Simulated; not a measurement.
# Ti2W3: further runs on a relaxed guess

This session takes a relaxed cell of Ti2W3 and sets out to compute bands, density of states and charges, tighten the relaxation, compute its phonons and repeat the electronic structure at other levels of theory.

Program: an electronic-structure code. Level of theory: DFT PBE, scalar-relativistic, plane waves, PAW, unless a step names another level. These are calculated values, not measurements.

**1. Starting point**

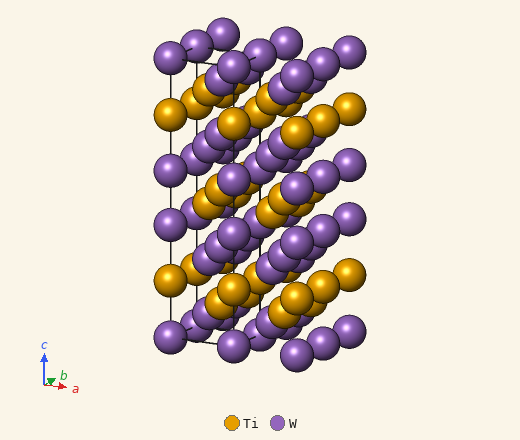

Start, viewed slightly off an axis; titanium amber, tungsten purple. 2×2×1 cells are drawn. Atoms on the faces are drawn again on the opposite ones. The cell drawn here is the conventional one.

Structure file:

```cif
data_structure
_symmetry_space_group_name_H-M 'R-3m:H'
_symmetry_Int_Tables_number 166
_cell_length_a 4.4990
_cell_length_b 4.4990
_cell_length_c 13.7977
_cell_angle_alpha 90.000
_cell_angle_beta 90.000
_cell_angle_gamma 120.000
_cell_volume 241.86
loop_
_atom_site_label
_atom_site_type_symbol
_atom_site_symmetry_multiplicity
_atom_site_Wyckoff_symbol
_atom_site_fract_x
_atom_site_fract_y
_atom_site_fract_z
_atom_site_occupancy
Ti1 Ti 6 c 0.00000 0.00000 0.79690 1
W1 W 6 c 0.66667 0.33333 0.73628 1
W2 W 3 a 0.00000 0.00000 0.00000 1
```

The cell was relaxed beforehand at this level, from a generated guess; it is a trial structure. At a tolerance of 0.05 Å it has space group R-3m (No. 166); it has 16.12 Å³/atom, an uncorrected energy of -0.06 eV/atom over the elements.

**2. Electronic structure at the relaxed geometry**

File input.yaml:

```yaml
crystal:
  lattice:
    - [2.2495057892, 1.2987527896, 4.5992327953]
    - [-2.2495057892, 1.2987527896, 4.5992327953]
    - [0.0, -2.5975055292, 4.5992328094]
  atoms:
    - { symbol: Ti, position: [0.796896, 0.796896, 0.796896] }
    - { symbol: Ti, position: [0.203104, 0.203104, 0.203104] }
    - { symbol: W, position: [0.402949, 0.402949, 0.402949] }
    - { symbol: W, position: [0.597051, 0.597051, 0.597051] }
    - { symbol: W, position: [0.0, 0.0, 0.0] }
basis:
  ecutwfc: 420
kpoints:
  mp_grid: { grid: [12, 12, 12] }
  band_path:
    path:
      - [[0.0, 0.0, 0.0], [0.5, 0.5, 0.5], [0.7801726, 0.2198274, 0.5]]
      - [[0.5, -0.2198274, 0.2198274], [0.5, 0.0, 0.0], [0.0, 0.0, 0.0], [0.3599137, -0.3599137, 0.0]]
      - [[0.6400863, 0.0, 0.3599137], [0.5, 0.0, 0.5], [0.0, 0.0, 0.0]]
    npoints: 14
hamiltonian:
  xc: pbe
scf:
  occupations: { method: gaussian, width: 0.1 }
  n_extra_bands: 12
output:
  forces: true
  stress: true
  eigenvalues: true
  populations: true
  dos: { projected: true, de: 0.02, nscf_kmesh: { grid: [15, 15, 15] } }
  bader: true
```

The run is started by

```bash
$ dft run input.yaml --threads 1 --pin off --max-ram 3072MiB --backend cpu --events-out ev --progress --plain --runs-dir out
```

The log of the run:

```text
Warning: RAYON_NUM_THREADS=1 ignored (pool sized by the plan → 1); use --threads N
scf.n_extra_bands = 12 over 33 filled bands (N_el = 66.0): the run solves 45 bands
Engine: dft, x86_64-unknown-linux-gnu
Pseudopotentials: kind: paw
Pseudopotential: Ti, paw, valence charge 12, recommended cutoff 420 eV (normal), Ti.paw
Pseudopotential: W, paw, valence charge 14, recommended cutoff 420 eV (normal), W.paw
Functional definition: PBE
  parameter kappa = 0.804
  parameter beta = 0.06672455060314922
  exchange = pbe_x(kappa = kappa, mu = beta*pi^2/3)
  correlation = pbe_c(beta = beta)
Crystal: 5 atoms, lattice volume = 80.621 Å³
Basis set: ecut = 420 eV, 1587 PW (Γ), exchange–correlation on 72×72×72 points (8 copies of the dense FFT grid, shifted against one another)
Bands: 45, of which v1, the nominal top of the filled ones, is band 33 counted from 1 (32 counted from 0)
Symmetry: 12 space group operations
Space group: R-3m (ITA 166), of the structure as read, at distance tolerance 4.3e-5 Å
k-points: 189 of 1728
Non-local potential: Ti, projectors of the file, l = 0: 3, l = 1: 2, l = 2: 3, l = 3: 1
Non-local potential: W, projectors of the file, l = 0: 3, l = 1: 2, l = 2: 2, l = 3: 1
PAW form: soft (Blöchl's): semilocal exchange-correlation on the pseudo side does not see the compensation charge
PAW one-centre angular grid: Ti, 590 points (default); XC on 64 Gauss nodes
PAW one-centre angular grid: W, 590 points (default); XC on 64 Gauss nodes
Initial density: superposition of atomic densities (neutral atoms: chi_scale 0, normalization atom), corrected by the library's trained network
Initial wavefunctions: pseudopotential atomic-orbital guess
Functional: x = pbe(κ = 0.804, μ = 0.2195149727645171), c = pbe(β = 0.06672455060314922)
SCF iter   1: F=—  HF=-36154.117758 eV  |F-HF|=—  |Δ(HF+E_count)|=         —  Δρ=8.47e-3  dr2=1.43e-1  ethr=1.77e-3  ⟨swp⟩=4.8  Hψ=30919  notcnv=0  defer=5
preconditioner: auto → Kerker (q_TF=auto, 2.639 Å⁻¹)  [metal: Δε(μ)=0.001 eV  Ē_g=4.815 eV  σ=0.100 eV  W_gap=0.01  n_scr=20 (ndim 8)  ℏωp=21.1 eV  f_vac=0.000  D(μ)=5.71/eV (n_scr^D=64)]
SCF iter   2: F=—  HF=-36154.106592 eV  |F-HF|=—  |Δ(HF+E_count)|=   1.12e-2  Δρ=4.74e-3  dr2=4.68e-2  ethr=2.16e-4  ⟨swp⟩=1.0  Hψ=10017  notcnv=0  defer=13
SCF iter   3: F=—  HF=-36154.101318 eV  |F-HF|=—  |Δ(HF+E_count)|=   5.27e-3  Δρ=4.21e-4  dr2=1.21e-4  ethr=7.09e-5  ⟨swp⟩=2.0  Hψ=9092  notcnv=0  defer=13
SCF iter   4: F=—  HF=-36154.101298 eV  |F-HF|=—  |Δ(HF+E_count)|=   2.01e-5  Δρ=8.21e-5  dr2=1.20e-5  ethr=1.83e-7  ⟨swp⟩=2.2  Hψ=10728  notcnv=0  defer=13
SCF iter   5: F=—  HF=-36154.101301 eV  |F-HF|=—  |Δ(HF+E_count)|=   2.86e-6  Δρ=1.66e-5  dr2=2.55e-7  ethr=1.81e-8  ⟨swp⟩=2.0  Hψ=9867  notcnv=0  defer=16
SCF iter   6: F=-36154.101301 eV  HF=-36154.101301 eV  |F-HF|=3.13e-9  |Δ(HF+E_count)|=   3.66e-8  Δρ=3.78e-6  dr2=8.88e-9  ethr=1.52e-10  ⟨swp⟩=8.3  Hψ=33492  notcnv=0
SCF 1 converged in 6 iterations: F = -36154.101301 eV  dr2 = 8.88e-9
NSCF: frozen V_eff on 101 k-points
NSCF: frozen V_eff on 344 k-points
SCF converged after 6 iterations
Free energy (F): -36154.101301 eV
Harris-Foulkes:  -36154.101301 eV  (|F-HF|=3.13e-9)
Internal energy: -36154.071481 eV  (E = F + TS)
E sigma→0 (E₀):  -36154.086391 eV
Entropy (-TS):   -0.029820 eV (-5.964 meV/atom)
Fermi energy:    18.568692 eV
--- Per-component energies (eV) ---
  E_band       = -563.481615
  E_kinetic    = 1895.025841
  E_local      = -3401.661066  (includes V_loc(G=0)·N_el)
  E_nonlocal   = 18.599434
  E_hartree    = 1300.852568
  E_xc         = -995.829555
  E_vxc        = -960.536104  (∫ρ·V_xc dr)
  E_paw        = -27782.718604  (= ΣΔE_a)
  E_vpaw       = -716.616776  (= ΣTr[D̂ρ^β])
  E_aug_tail   = 0.000067  (compensation charges beyond the density's cutoff)
  E_ewald      = -7188.340165
  E_smearing   = -0.029820  (= −TS)
  E_closure    = -0.000000  (closes the sum)
  Σ components = -36154.101301   (vs F -36154.101301, Δ=0.00e0)
--- Forces (eV/Å), atoms counted from 1 ---
  atom   1  Ti    -0.00000000    -0.00000000    -0.00020692
  atom   2  Ti     0.00000000     0.00000000     0.00020692
  atom   3  W      0.00000000    -0.00000000    -0.00125734
  atom   4  W     -0.00000000     0.00000000     0.00125734
  atom   5  W     -0.00000000     0.00000000     0.00000000
  max |Σ_I F_I| component: 2.31e-18 eV/Å
--- Stress (GPa, compression-positive) ---
        0.014080      -0.000000      -0.000000
       -0.000000       0.014080      -0.000000
       -0.000000      -0.000000       0.010639
  P = ⅓ Tr σ = 0.0129 GPa (0.129 kbar)
--- Band table (eV; the first three rows and the last of 189) ---
  k-point 0: bands = ["-54.7901", "-54.5971", "-54.5651", "-37.7379", "-37.6380", "-19.2810", "-19.2810", "-19.1855", "-19.0144", "-18.8848", "-18.8848", "-18.6292", "-18.6292", "-18.5706", "-14.1195", "-14.1195", "-13.9932", "-13.9542", "-13.8286", "-13.8286", "10.7735", "15.4631", "15.4631", "16.5525", "16.5525", "16.5771", "16.5771", "16.6140", "16.6573", "16.6573", "16.9303", "17.4876", "18.6552", "19.0222", "19.0222", "19.0595", "21.4677", "21.4677", "21.9047", "21.9047", "22.1462", "22.1462", "22.2144", "22.2144", "22.5532"]
  k-point 1: bands = ["-54.7892", "-54.5979", "-54.5653", "-37.7364", "-37.6396", "-19.2882", "-19.2862", "-19.1764", "-19.0318", "-18.8833", "-18.8595", "-18.6374", "-18.6256", "-18.5717", "-14.1210", "-14.1193", "-13.9958", "-13.9509", "-13.8304", "-13.8263", "10.8805", "15.4081", "15.5161", "16.0854", "16.2561", "16.4964", "16.5161", "16.5877", "16.7683", "17.0825", "17.2879", "17.6229", "18.7591", "19.0039", "19.0671", "19.0897", "21.2889", "21.3497", "21.6446", "21.6463", "22.0475", "22.0992", "22.1590", "22.2097", "22.6232"]
  k-point 2: bands = ["-54.7865", "-54.6003", "-54.5656", "-37.7322", "-37.6441", "-19.3054", "-19.3000", "-19.1531", "-19.0605", "-18.8800", "-18.8099", "-18.6612", "-18.6158", "-18.5740", "-14.1250", "-14.1182", "-14.0036", "-13.9422", "-13.8343", "-13.8203", "11.1940", "15.2970", "15.5397", "15.6705", "15.9712", "16.1890", "16.4787", "16.6796", "16.9551", "17.3987", "17.7672", "17.9551", "18.8700", "18.9459", "19.1908", "19.3167", "20.6171", "20.8570", "21.2583", "21.6439", "21.8997", "21.9983", "22.1491", "22.2051", "22.5221"]
  k-point 188: bands = ["-54.7872", "-54.6041", "-54.5610", "-37.7390", "-37.6376", "-19.2583", "-19.2583", "-19.1041", "-19.0021", "-18.9512", "-18.9512", "-18.6520", "-18.5860", "-18.5860", "-14.1201", "-14.1201", "-13.9924", "-13.9817", "-13.8244", "-13.8244", "12.4412", "13.7537", "14.5440", "14.5440", "15.8869", "16.3220", "16.9305", "16.9305", "16.9691", "16.9691", "17.5975", "17.5975", "18.4437", "18.4437", "21.3169", "21.3631", "21.3631", "21.4223", "21.4223", "21.4379", "22.0876", "22.0876", "22.1732", "22.1732", "23.5242"]
--- Löwdin populations: 5 sites ---
  site symbol       q [e]
     0     Ti     11.7275
     1     Ti     11.7275
     2      W     14.0112
     3      W     14.0112
     4      W     13.9460
  spilling = 0.008736 (of n_electrons = 66.000000)
--- Bader charges: 5 sites ---
  site symbol  charge [e]  shift [e]
     0     Ti      1.0635     0.0040
     1     Ti      1.0635     0.0040
     2      W     -0.7596     0.0033
     3      W     -0.7596     0.0033
     4      W     -0.6077     0.0014
  estimated error of the sums over rays = 8.2e-4 e
```

Run time: 2.2 min. Hardware: 1 thread of Intel Xeon Platinum 8375C at 2.90GHz (Ice Lake), shared host; peak memory 1 GiB.

Site by site:

| atom | Löwdin electrons | Bader charge (e) | Bader volume (Å³) |
| --- | --- | --- | --- |
| Ti1 | 11.73 | +1.06 | 10.6 |
| Ti2 | 11.73 | +1.06 | 10.6 |
| W3 | 14.01 | -0.76 | 19.9 |
| W4 | 14.01 | -0.76 | 19.9 |
| W5 | 13.95 | -0.61 | 19.6 |

The Löwdin counts miss 0.58 of the 66 electrons, which the atomic orbitals do not span, so they are no charges.

bands.tsv at the labelled points (eV, zero at the Fermi level; the bands nearest the Fermi level):

```
point  band 30  band 31  band 32  band 33  band 34  band 35  band 36  band 37
    Γ    -1.91    -1.64    -1.08     0.09     0.45     0.45     0.49     2.90
    T    -1.60    -0.97    -0.97    -0.12    -0.12     2.75     2.79     2.79
   H2    -0.96    -0.88    -0.56    -0.38     0.09     0.32     1.30     1.79
   H0    -0.96    -0.88    -0.56    -0.38     0.09     0.32     1.30     1.79
    L    -1.13    -0.90    -0.43    -0.36     0.06     1.16     1.37     1.53
    Γ    -1.91    -1.64    -1.08     0.09     0.45     0.45     0.49     2.90
   S0    -1.12    -0.99    -0.66    -0.18    -0.18     0.22     1.49     1.79
   S2    -1.12    -0.99    -0.66    -0.18    -0.18     0.22     1.49     1.79
    F    -1.59    -0.96    -0.75     0.06     0.70     1.39     1.59     1.81
    Γ    -1.91    -1.64    -1.08     0.09     0.45     0.45     0.49     2.90
```

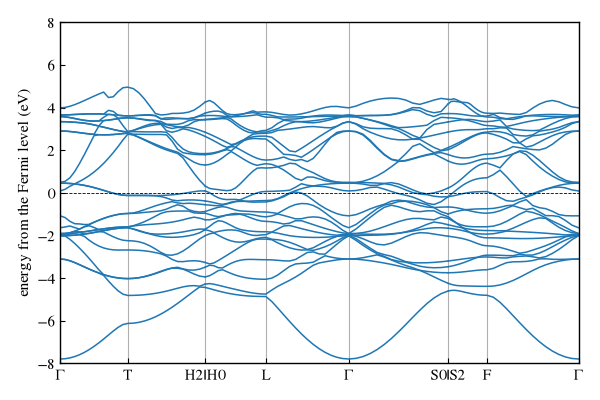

Bands along the path. Deeper bands lie below the window drawn.

Counts of states by energy window (eV from the Fermi level), total and by projection:

| from | to | total | Ti 3d | W 6s | W 5d |
| --- | --- | --- | --- | --- | --- |
| -7 | -6 | 0.49 | 0.01 | 0.28 | 0.02 |
| -6 | -5 | 0.82 | 0.04 | 0.47 | 0.10 |
| -5 | -4 | 1.90 | 0.26 | 0.67 | 0.71 |
| -4 | -3 | 5.15 | 0.77 | 0.48 | 3.27 |
| -3 | -2 | 4.12 | 0.74 | 0.16 | 3.02 |
| -2 | -1 | 6.78 | 1.51 | 0.14 | 4.80 |
| -1 | 0 | 6.60 | 2.52 | 0.25 | 3.18 |
| 0 | 1 | 3.43 | 1.87 | 0.11 | 1.00 |
| 1 | 2 | 3.55 | 1.80 | 0.04 | 1.55 |
| 2 | 3 | 6.73 | 3.53 | 0.05 | 3.02 |

The solved bands begin to run out at 3.6 eV, so nothing above is shown.

Below -7 eV lie 40 or so more states.

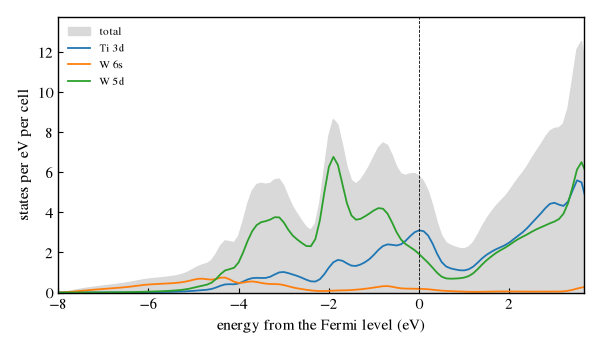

Total and projected density of states, smoothed over about 0.40 eV.

(Continued in part 2 of 4.)
